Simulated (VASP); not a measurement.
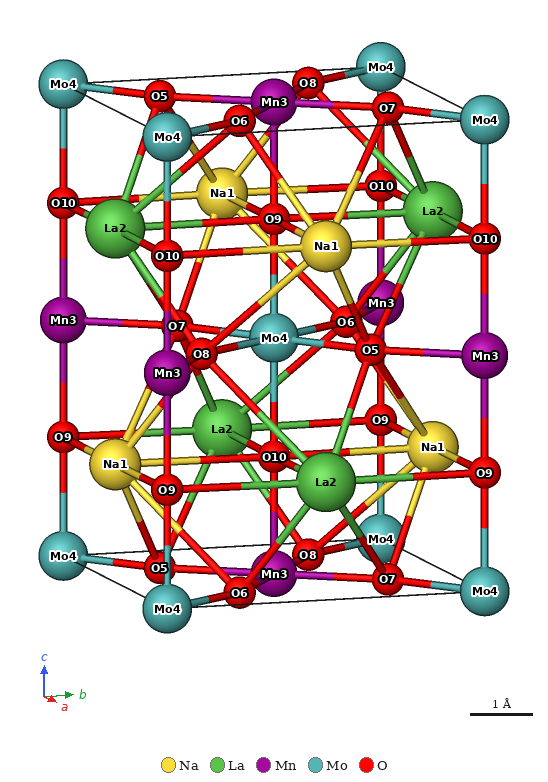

The starting structure (ball-and-stick view of the cell 2 times as large as that of the calculation, set on its symmetry axes, seen slightly off an axis; atoms are numbered from 1 in the order of the input). An atom can appear more than once, as a periodic image.

Geometry relaxation, with input and output: NaLaMnMoO₆

The run: geometry relaxation of NaLaMnMoO₆ (I-4, 10 atoms in the cell). Method and program: Kohn-Sham DFT of a periodic cell, PBE with TS, VASP PAW PBE potentials, recommended (VASP 6.6.1).

The structure was built on a prototype by a generator; it need not be a known phase. It belongs to a series of runs on one base structure; here: dispersion = TS.

**INCAR**
```
ALGO = Fast ; EDIFF = 1E-6
EDIFFG = -0.02 ; ENCUT = 600
GGA = PE ; IBRION = 2
ISIF = 3 ; ISMEAR = -1
ISPIN = 2 ; IVDW = 2
KPAR = 4 ; LASPH = T
LCHARG = F ; LMAXMIX = 6
LORBIT = 11 ; LREAL = F
LWAVE = F ; MAGMOM = 0 0 4 1 0 0 0 0 0 0
NELM = 100 ; NSW = 60
PREC = Accurate ; SIGMA = 0.05
```

**KPOINTS**
```
k-points
0
Gamma
  7 7 7
```

**POSCAR**
```
NaLaMnMoO6
1.0
   -2.7229400000      2.7229400000      3.8988900000
    2.7229400000     -2.7229400000      3.8988900000
    2.7229400000      2.7229400000     -3.8988900000
Na La Mn Mo O
1 1 1 1 6
Direct
    0.2500000000      0.7500000000      0.5000000000
    0.7500000000      0.2500000000      0.5000000000
    0.5000000000      0.5000000000      0.0000000000
    0.0000000000      0.0000000000      0.0000000000
    0.2076600000      0.2960700000      0.5037100000
    0.2960500000      0.7923400000      0.0884100000
    0.7923600000      0.7039500000      0.4962900000
    0.7039300000      0.2076400000      0.9115900000
    0.2519400000      0.2519400000      0.0000000000
    0.7480600000      0.7480600000      0.0000000000
```

Run as:
```bash
cat potpaw_PBE.64/Na_pv/POTCAR potpaw_PBE.64/La/POTCAR potpaw_PBE.64/Mn_pv/POTCAR potpaw_PBE.64/Mo_sv/POTCAR potpaw_PBE.64/O/POTCAR > POTCAR
mpirun -np 4 vasp_std > vasp.out
```

**Parts of OUTCAR**
```
EDIFF = 1E-6
   EDIFFG = -0.02
   ENCUT = 600
   GGA = PE
   IBRION = 2
   ISIF = 3
   ISMEAR = -1
   ISPIN = 2
   IVDW = 2
   LASPH = T
   LORBIT = 11
   LREAL = F
   NELM = 100
   NSW = 60
   PREC = Accurate
```

**Outcome**

| quantity | value |
| --- | --- |
| outcome | refused by the program |
| space group (tolerance 0.01 Å) | I-4 (82) |
| hardware | 4 threads of Intel Xeon (Granite Rapids), 144 GiB of memory available, shared host |

**Diagnosis**

The program refused the input: “Error: missing parameters C6 for the following elements: La. Use flag VDW_C6 or VDW_C6au to define C6 for each atomic type in POSCAR! ---->  I REFUSE TO CONTINUE WITH THIS SICK JOB ... BYE!!! <----”

Run time: the VASP run behind this (10 atoms in its input) lasted 4.6 s of wall time on 4 MPI ranks of Intel Xeon 6975P-C (Granite Rapids). The machine was shared with other jobs.
